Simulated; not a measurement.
# Travelling and decaying states in AlGa₃As₄

AlGa₃As₄ in the monoclinic space group Pm, a = 6.586 Å, b = 4.000 Å, c = 6.918 Å and β = 90.0°. The states were computed for this cell by r²SCAN. Shown are waves along the normal of the (001) plane, without any component across it: on the right those that travel, on the left how fast the others decay. Energies count from the highest filled level.

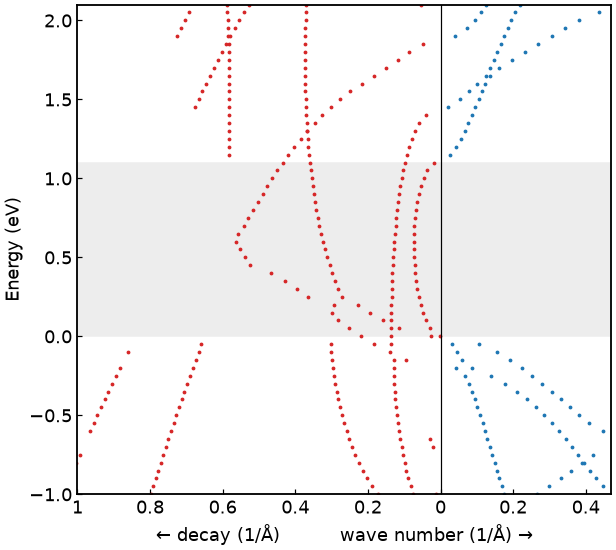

In the shaded range no wave travels along this direction; there every state dies off. The slowest one falls off by a factor e over 13.6 Å where it decays the fastest, 0.6 eV above the lower edge of that range. The chance to tunnel goes with the square of the amplitude: a layer 1.5 nm thick passes of the order of exp(−2 × 0.07 × 15) = 0.1 of the waves at that energy. The run says nothing on whether this crystal structure is the stable one.

Measured cost: 72 s on 2 threads of Intel Xeon Platinum 8375C at 2.90GHz (Ice Lake), shared host (SCF and transmission, r2SCAN, AlGa3As4, 8 atoms, k-mesh 4×6×4, cutoff 500 eV).
